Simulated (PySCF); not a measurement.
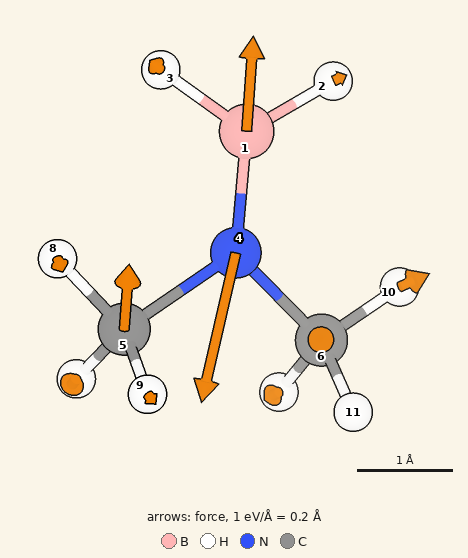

Starting geometry of C$_{2}$H$_{8}$BN with the computed forces as orange arrows. A ball-and-stick model, seen at a tilt.

The start comes from GFN2-xTB. Its atoms were then displaced at random by about 0.03 Å.

Theory: PySCF, PBE0-D3(BJ)/def2-SVP geometry optimisation, gas phase. 

Question: Is this structure relaxed? If not, where do the atoms go?

Answer: It isn't relaxed: the largest force vector, on the N atom, is 8.20 eV/Å. The final displacements follow the starting forces only in part (cosine between the two patterns 0.57). The energy falls by 0.684 eV in 6 geometry steps. The N atom moves most after the best rigid fit: 0.11 Å. Largest moves by element: N 0.11 Å, H 0.09 Å, B 0.08 Å, C 0.06 Å. Near-neighbour distances that change, for instance: B–N 1.286 → 1.392 Å, C–H 1.049 → 1.097 Å, C–N 1.488 → 1.444 Å, C–H 1.063 → 1.105 Å. Bond angles that change, for instance: C–N–C 106.5° → 113.6°, H–C–H 103.7° → 108.6°, N–C–H 105.2° → 110.1°. Cost: 18 s on 1 thread of Arm Neoverse V1, on a shared host.
